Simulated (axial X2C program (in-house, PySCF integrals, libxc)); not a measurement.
Run report: AtBr, relativistic diatomic calculation

System: AtBr, single determinant with Ω = 0.
Method: PBE0, two-component X2C with atomic mean-field Coulomb and Gaunt terms, At dyall-cv3z, Br dyall-cv3z (cores contracted) (axial X2C program (in-house, PySCF integrals, libxc)).

**Log**
```
two-component X2C + atomic mean field  PBE0
basis functions 250  fitting functions 1395  grid points 5802
iter        total energy     max residual
   1     -25489.848847774     4.23e+00
   2     -25489.890845122     4.06e-03
   3     -25489.890850395     1.55e-03
   4     -25489.890856330     6.32e-04
   5     -25489.890857023     1.00e-04
   6     -25489.890857139     1.02e-04
   7     -25489.890857180     1.45e-05
   8     -25489.890857182     1.01e-05
converged
one-electron -36021.45663679  Coulomb 10471.18345550  exact exchange -126.47200510  xc functional -387.32116286  nuclear repulsion 598.13913468  atomic mean-field constant -23.96364263
```

**The points of the curve**

| R (Å) | E (hartree) | dipole (D; origin at the first atom, positive when the second is positive) | highest filled (eV) | lowest empty (eV) |
| --- | --- | --- | --- | --- |
| 2.290 | −25489.858496 | −1.22 | −6.25 | −2.12 |
| 2.395 | −25489.878051 | −1.57 | −6.42 | −2.65 |
| 2.474 | −25489.886057 | −1.83 | −6.54 | −3.01 |
| 2.553 | −25489.889960 | −2.08 | −6.65 | −3.35 |
| 2.632 | −25489.890857 | −2.33 | −6.76 | −3.66 |
| 2.724 | −25489.889187 | −2.61 | −6.88 | −3.98 |
| 2.816 | −25489.885514 | −2.89 | −6.98 | −4.27 |
| 2.935 | −25489.878964 | −3.22 | −7.11 | −4.60 |
| 3.079 | −25489.869549 | −3.59 | −7.24 | −4.94 |
| 3.290 | −25489.855264 | −4.05 | −7.38 | −5.33 |

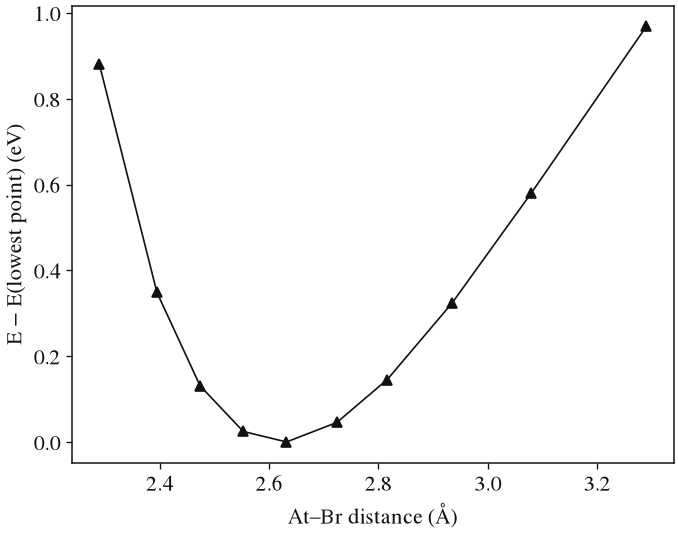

**Figure 1.** Energy at 10 bond lengths, for one set of occupations held fixed; the line joins the points. A polynomial of degree 6 through 9 points gives rₑ = 2.621 Å, ωₑ = 216.9 cm⁻¹, ωₑxₑ = 0.52 cm⁻¹ and Bₑ = 0.04279 cm⁻¹. The minimum lies 1.67 eV below At + Br, each computed as one determinant at the same level.

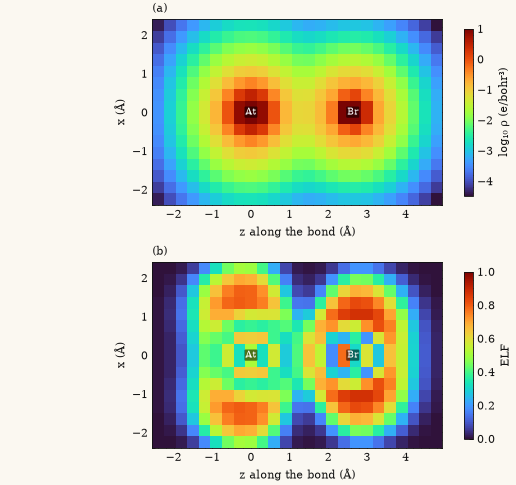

**Figure 2.** (a) electron density on a logarithmic scale; (b) electron localisation function, in a plane that holds the axis, at 2.63 Å, on points 0.3 Å apart (one half computed, the other mirrored); the structure near the nuclei is finer than these points.

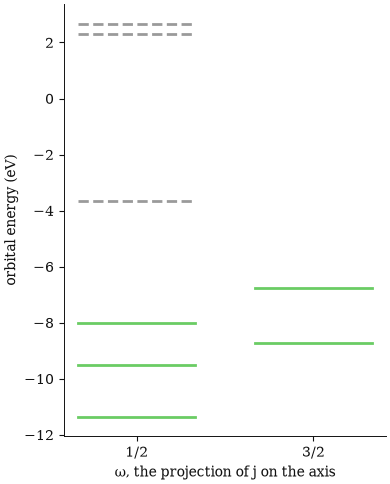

**Figure 3.** Orbital energies near the frontier at 2.63 Å, filled (solid) and empty (dashed); the Kramers partners at −ω are degenerate and not drawn. The highest filled spinor (3/2; 75 % At p, 23 % Br p) lies at −6.76 eV, the lowest empty one (1/2; 56 % At p, 29 % Br p) at −3.66 eV.

**The input**
```
{"zs": [85, 35], "q": 0, "bas": ["dyall-cv3z", "dyall-cv3z"], "levels": ["PBE0", "HF", "TPSSh"], "cc": true, "r0": 2.61, "thr": -1.0, "nmax": 90, "npts": 10, "nst": 2, "ntry": 6}
```

The line is the task of a batch: nuclear charges, charge, bases, the levels to run, a first guess of the distance and further settings. This report covers PBE0 with spin-orbit coupling. The log is that of the reference distance 2.632 Å.

The run was one of a batch that the task file lists, launched with:
```bash
python <driver script> task.json out
```

**Summary**

- outcome: converged
- bond length rₑ: 2.621 Å
- ωₑ: 216.9 cm⁻¹
- energy at the minimum: −25489.89088 hartree
- depth below the fragments: 1.67 eV
- hardware: 1 thread of Arm Neoverse V1, 24 GiB of memory available, shared host
- wall time: 14 s
- peak memory: 1 GiB
